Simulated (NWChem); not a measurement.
# the pair C2H2ClF···CCl2: a chain of runs

Wanted: a single-point energy (singlet C3H2Cl3F, B3LYP-D3(BJ)/def2-SVP), then the energy (singlet C2H2ClF, B3LYP-D3(BJ)/def2-SVP), then a single-point energy (singlet CCl2, B3LYP-D3(BJ)/def2-SVP), then a single-point energy (singlet C2H2ClF, B3LYP-D3(BJ)/def2-SVP), then the energy (singlet CCl2, B3LYP-D3(BJ)/def2-SVP) of C3H2Cl3F and its partners. 

The results are computed with NWChem 7.3.0.

### 1 The system as given

C3H2Cl3F has 9 atoms, charge 0, and is taken as a singlet. The two molecules were placed rigidly side by side, at 0.9 times their contact distance; the pair isn't optimised.

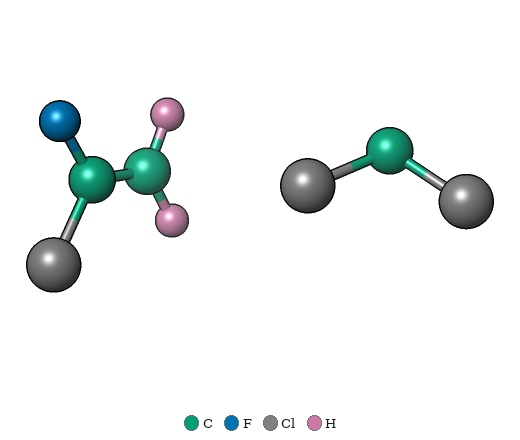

The structure, seen from a chosen angle (carbon teal, fluorine blue, chlorine grey, hydrogen pink).

### 2 A single-point energy at B3LYP-D3(BJ)/def2-SVP (run 1)

Input file calc.nw:

```
start calc
memory stack 880 mb heap 220 mb global 1100 mb

geometry noautosym nocenter noautoz
  C     -0.318720     0.683050     0.130620
  C      0.297980    -0.458550    -0.099080
  F      1.606280    -0.540250    -0.287280
  Cl    -0.453420    -1.990550    -0.192880
  H      0.254680     1.599050     0.169820
  H     -1.386820     0.707250     0.278820
  Cl    -1.404610     1.936260    -2.508640
  C     -1.795830     3.589840    -2.680930
  Cl    -2.961870     3.773740    -3.915310
end

basis spherical bse
  * library def2-SVP
end

dft
  xc b3lyp
  disp vdw 4
  grid fine
  convergence energy 1e-08
  maxiter 100
  mulliken
  noprint "final vectors analysis"
end

task dft energy
```

Started as:

```sh
$ nwchem calc.nw > calc.out
```

Log, cut to the lines that bear on the results:

```text
[...]
          Wavefunction type:  closed shell.
          No. of atoms     :     9
          No. of electrons :    80
[...]
          Charge           :     0
          Spin multiplicity:     1
[...]
          AO basis - number of functions:   120
[...]
              XC Information
              --------------
                         B3LYP Method XC Potential
                     Hartree-Fock (Exact) Exchange  0.200
                        Slater Exchange Functional  0.800 local
                    Becke 1988 Exchange Functional  0.720 non-local
              Lee-Yang-Parr Correlation Functional  0.810
                  VWN I RPA Correlation Functional  0.190 local
[...]
 d= 0,ls=0.0,diis     1  -1595.0774701376 -2.03D+03  1.64D-02  1.53D+00     1.6
[...]
 d= 0,ls=0.0,diis    11  -1595.2647409305 -2.80D-09  5.73D-07  4.53D-09    14.0
         Total DFT energy =    -1595.264740930473
      One electron energy =    -3059.955706640849
           Coulomb energy =     1144.386451343404
    Exchange-Corr. energy =     -112.153823079026
 Nuclear repulsion energy =      432.472656179490
    Dispersion correction =       -0.014318733492
[...]
      Total Density - Mulliken Population Analysis
     ---------------------------------------------
    Atom       Charge   Shell Charges
 -----------   ------   -------------------------------------------------------
    1 C    6     6.02   1.99  0.89  0.21  2.12  0.80  0.03
    2 C    6     5.84   1.99  0.94  0.13  1.99  0.69  0.10
    3 F    9     9.16   1.99  1.14  0.76  3.36  1.90  0.01
    4 Cl  17    17.07   2.00  1.98  1.28  0.68  5.93  2.18  2.99  0.04
    5 H    1     0.95   0.74  0.19  0.02
    6 H    1     0.97   0.74  0.20  0.02
    7 Cl  17    16.98   2.00  1.98  1.30  0.66  5.93  2.16  2.90  0.04
    8 C    6     6.01   1.99  1.17  0.59  1.57  0.64  0.05
    9 Cl  17    16.99   2.00  1.99  1.29  0.67  5.93  2.16  2.91  0.04
[...]
```

Wall time 15 s (1 thread of AMD EPYC 9R45 (Zen 5), shared host); peak memory 0.13 GiB.

### 3 C2H2ClF: a single-point energy at B3LYP-D3(BJ)/def2-SVP (run 2)

Input file sp.nw:

```
start sp
memory total 2200 mb
charge 0
geometry units angstrom noautosym nocenter noautoz
C       -0.318720       0.683050       0.130620
C        0.297980      -0.458550      -0.099080
F        1.606280      -0.540250      -0.287280
Cl      -0.453420      -1.990550      -0.192880
H        0.254680       1.599050       0.169820
H       -1.386820       0.707250       0.278820
end
basis spherical bse
C library def2-SVP
F library def2-SVP
Cl library def2-SVP
H library def2-SVP
end
dft
xc b3lyp
disp vdw 4
grid fine
convergence energy 1e-08
iterations 100
mulliken
print low
end
task dft energy
```

Started as:

```sh
$ nwchem sp.nw > sp.out
```

Log, cut to the lines that bear on the results:

```text
[...]
 d= 0,ls=0.0,diis     1   -637.0623253234 -7.87D+02  1.95D-02  8.64D-01     0.6
[...]
 d= 0,ls=0.0,diis    10   -637.1631192706 -3.33D-09  4.98D-07  2.04D-09     4.6
         Total DFT energy =     -637.163119270629
      One electron energy =    -1176.014162761719
           Coulomb energy =      439.009197875193
    Exchange-Corr. energy =      -50.301460318284
 Nuclear repulsion energy =      150.150104282273
    Dispersion correction =       -0.006798348092
[...]
      Total Density - Mulliken Population Analysis
     ---------------------------------------------
    Atom       Charge   Shell Charges
 -----------   ------   -------------------------------------------------------
    1 C    6     6.03   1.99  0.89  0.21  2.12  0.80  0.03
    2 C    6     5.82   1.99  0.94  0.13  1.99  0.68  0.10
    3 F    9     9.16   1.99  1.14  0.76  3.36  1.90  0.01
    4 Cl  17    17.07   2.00  1.98  1.28  0.68  5.93  2.18  2.98  0.04
    5 H    1     0.96   0.74  0.19  0.02
    6 H    1     0.96   0.74  0.20  0.02
[...]
```

Wall time 5.1 s (1 thread of AMD EPYC 9R45 (Zen 5), shared host); peak memory 0.12 GiB.

### 4 CCl2: a single-point energy at B3LYP-D3(BJ)/def2-SVP (run 3)

Input file ccl2.nw:

```
START ccl2
TITLE "CCl2 B3LYP"
memory total 2200 mb
GEOMETRY units au noautosym nocenter noautoz
  Cl  -2.65432821   3.65900111  -4.74064255
  C   -3.39362687   6.78381443  -5.06622346
  Cl  -5.59712312   7.13133507  -7.39886359
END
BASIS spherical bse
  * library def2-SVP
END
DFT
  xc b3lyp
  disp vdw 4
  grid fine
  convergence energy 1e-08
  maxiter 100
  mulliken
  print low
END
TASK dft energy
```

Started as:

```sh
$ nwchem ccl2.nw > ccl2.out
```

Log, cut to the lines that bear on the results:

```text
[...]
 d= 0,ls=0.0,diis     1   -958.0126002007 -1.08D+03  2.80D-02  6.78D-01     0.3
[...]
 d= 0,ls=0.0,diis     8   -958.1001290427  5.00D-09  5.38D-06  1.11D-07     1.5
         Total DFT energy =     -958.100129042729
      One electron energy =    -1555.477586038257
           Coulomb energy =      541.195978338012
    Exchange-Corr. energy =      -61.847932221874
 Nuclear repulsion energy =      118.033930780984
    Dispersion correction =       -0.004519901595
[...]
      Total Density - Mulliken Population Analysis
     ---------------------------------------------
    Atom       Charge   Shell Charges
 -----------   ------   -------------------------------------------------------
    1 Cl  17    16.99   2.00  1.99  1.29  0.67  5.93  2.16  2.92  0.04
    2 C    6     6.01   1.99  1.18  0.59  1.57  0.63  0.05
    3 Cl  17    16.99   2.00  1.99  1.29  0.67  5.93  2.16  2.92  0.04
[...]
```

It took 2 s on 1 thread of AMD EPYC 9R45 (Zen 5), shared host; peak memory 0.12 GiB.

### 5 C2H2ClF among ghost functions: a single-point energy at B3LYP-D3(BJ)/def2-SVP (with ghost functions) (run 4)

Input file sp.nw:

```
start sp
title "C2H2ClF"
memory total 2200 mb

geometry units bohr noautosym nocenter noautoz
  C  -0.60229351  1.29077743  0.24683603
  C   0.56310059 -0.86653391 -0.18723406
  F   3.03542928 -1.02092454 -0.54288052
  Cl -0.85683962 -3.76159434 -0.36449037
  H   0.48127545  3.02176656  0.32091329
  H  -2.62070998  1.33650880  0.52689344
  bqCl    -2.654328     3.659001    -4.740643
  bqC     -3.393627     6.783814    -5.066223
  bqCl    -5.597123     7.131335    -7.398864
end

basis spherical bse
  C library def2-SVP
  F library def2-SVP
  Cl library def2-SVP
  H library def2-SVP
  bqCl library Cl def2-SVP
  bqC library C def2-SVP
end

dft
  xc b3lyp
  disp vdw 4
  grid fine
  convergence energy 1e-08
  maxiter 100
  mulliken
  print low
end

task dft energy
```

Started as:

```sh
$ nwchem sp.nw > sp.out
```

Log, cut to the lines that bear on the results:

```text
[...]
 d= 0,ls=0.0,diis     1   -637.0624984980 -7.87D+02  1.14D-02  8.66D-01     1.4
[...]
 d= 0,ls=0.0,diis    10   -637.1633816787 -2.99D-09  3.02D-07  2.23D-09    11.6
         Total DFT energy =     -637.163381678677
      One electron energy =    -1175.999595641782
           Coulomb energy =      438.993221312846
    Exchange-Corr. energy =      -50.300302401433
 Nuclear repulsion energy =      150.150093399530
    Dispersion correction =       -0.006798347838
[...]
      Total Density - Mulliken Population Analysis
     ---------------------------------------------
    Atom       Charge   Shell Charges
 -----------   ------   -------------------------------------------------------
    1 C    6     6.02   1.99  0.89  0.20  2.12  0.80  0.03
    2 C    6     5.83   1.99  0.94  0.13  1.99  0.69  0.10
    3 F    9     9.16   1.99  1.14  0.76  3.36  1.90  0.01
    4 Cl  17    17.07   2.00  1.98  1.28  0.68  5.93  2.18  2.98  0.04
    5 H    1     0.96   0.74  0.19  0.02
    6 H    1     0.96   0.74  0.20  0.02
    7 X    0     0.00   0.00  0.00 -0.00  0.00  0.00 -0.00  0.00 -0.00
    8 X    0     0.00   0.00 -0.00  0.00 -0.00  0.00 -0.00
    9 X    0     0.00   0.00  0.00 -0.00  0.00 -0.00 -0.00  0.00 -0.00
[...]
```

Run time: 12 s. Hardware: 1 thread of AMD EPYC 9R45 (Zen 5), shared host; peak memory 0.13 GiB.

### 6 CCl2 among ghost functions: the energy at B3LYP-D3(BJ)/def2-SVP (with ghost functions) (run 5)

Input file mymol.nw:

```
start mymol
title "CCl2"
memory stack 880 mb heap 220 mb global 1100 mb
charge 0

geometry units angstrom noautosym nocenter noautoz
  Cl      -1.404610       1.936260      -2.508640
  C       -1.795830       3.589840      -2.680930
  Cl      -2.961870       3.773740      -3.915310
  bqC     -0.318720     0.683050     0.130620
  bqC      0.297980    -0.458550    -0.099080
  bqF      1.606280    -0.540250    -0.287280
  bqCl    -0.453420    -1.990550    -0.192880
  bqH      0.254680     1.599050     0.169820
  bqH     -1.386820     0.707250     0.278820
end

basis spherical bse
  Cl library def2-SVP
  C library def2-SVP
  bqC library C def2-SVP
  bqF library F def2-SVP
  bqCl library Cl def2-SVP
  bqH library H def2-SVP
end

dft
  xc b3lyp
  disp vdw 4
  grid fine
  convergence energy 1e-08
  maxiter 100
  mulliken
  noprint "final vectors analysis"
end

task dft energy
```

Started as:

```sh
$ nwchem mymol.nw > mymol.out
```

Log, cut to the lines that bear on the results:

```text
[...]
          Wavefunction type:  closed shell.
          No. of atoms     :     9
          No. of electrons :    40
[...]
          Charge           :     0
          Spin multiplicity:     1
[...]
          AO basis - number of functions:   120
[...]
              XC Information
              --------------
                         B3LYP Method XC Potential
                     Hartree-Fock (Exact) Exchange  0.200
                        Slater Exchange Functional  0.800 local
                    Becke 1988 Exchange Functional  0.720 non-local
              Lee-Yang-Parr Correlation Functional  0.810
                  VWN I RPA Correlation Functional  0.190 local
[...]
 d= 0,ls=0.0,diis     1   -958.0138678438 -1.08D+03  1.17D-02  6.81D-01     1.4
[...]
 d= 0,ls=0.0,diis    10   -958.1016822057 -4.77D-10  3.22D-07  1.47D-09    11.4
         Total DFT energy =     -958.101682205733
      One electron energy =    -1555.401936222672
           Coulomb energy =      541.113852491823
    Exchange-Corr. energy =      -61.843017781560
 Nuclear repulsion energy =      118.033939208385
    Dispersion correction =       -0.004519901709
[...]
      Total Density - Mulliken Population Analysis
     ---------------------------------------------
    Atom       Charge   Shell Charges
 -----------   ------   -------------------------------------------------------
    1 Cl  17    16.99   2.00  1.98  1.30  0.66  5.93  2.16  2.91  0.04
    2 C    6     6.01   1.99  1.18  0.59  1.57  0.63  0.05
    3 Cl  17    16.99   2.00  1.99  1.29  0.67  5.93  2.16  2.91  0.04
    4 X    0    -0.01  -0.00  0.00 -0.01  0.00  0.00  0.00
    5 X    0     0.01   0.00 -0.00  0.00 -0.00  0.00 -0.00
    6 X    0    -0.00  -0.00  0.00 -0.00  0.00 -0.00 -0.00
    7 X    0    -0.00  -0.00 -0.00  0.00 -0.00 -0.00  0.00 -0.00 -0.00
    8 X    0     0.01  -0.00  0.01  0.00
    9 X    0     0.01   0.00  0.01  0.00
[...]
```

It took 12 s on 1 thread of AMD EPYC 9R45 (Zen 5), shared host; peak memory 0.13 GiB.

### 7 Results

```
                                                                                                                   quantity           value
                                                                                 run 1, B3LYP-D3(BJ)/def2-SVP: total energy  -1595.26474 Eh
                                                                                run 1, B3LYP-D3(BJ)/def2-SVP: dipole moment          1.53 D
                                                                            run 1, B3LYP-D3(BJ)/def2-SVP: dispersion energy   -37.59 kJ/mol
                                                                                                      C2H2ClF: total energy   -637.16312 Eh
                                                                                                 C2H2ClF: dispersion energy   -17.85 kJ/mol
                                                                                                         CCl2: total energy   -958.10013 Eh
                                                                                                    CCl2: dispersion energy   -11.87 kJ/mol
                                                                                C2H2ClF among ghost functions: total energy   -637.16338 Eh
                                                                           C2H2ClF among ghost functions: dispersion energy   -17.85 kJ/mol
                                                                                   CCl2 among ghost functions: total energy   -958.10168 Eh
                                                                                  CCl2 among ghost functions: dipole moment          1.53 D
                                                                              CCl2 among ghost functions: dispersion energy   -11.87 kJ/mol
              interaction energy of the rigid parts C2H2ClF and CCl2 (parts in their own basis; closest atoms 3.05 Å apart)       -0.041 eV
interaction energy of the rigid parts C2H2ClF and CCl2 (parts in the whole basis, counterpoise; closest atoms 3.05 Å apart)        0.009 eV
```

The interaction energy of the rigid parts C2H2ClF and CCl2 (parts in their own basis; closest atoms 3.05 Å apart) is −0.04 eV (−0.9 kcal/mol). Without counterpoise this holds the superposition error of the basis. The interaction energy of the rigid parts C2H2ClF and CCl2 (parts in the whole basis, counterpoise; closest atoms 3.05 Å apart) is 0.01 eV (0.8 kJ/mol). The basis-set superposition error is 4.8 kJ/mol. It is larger than the uncorrected attraction, which is thus an artefact of the basis. Mulliken charges (run 1, B3LYP-D3(BJ)/def2-SVP) run from -0.16 on F3 to +0.16 on C2; they depend strongly on the basis. Mulliken charges (C2H2ClF) run from -0.16 on F3 to +0.18 on C2.
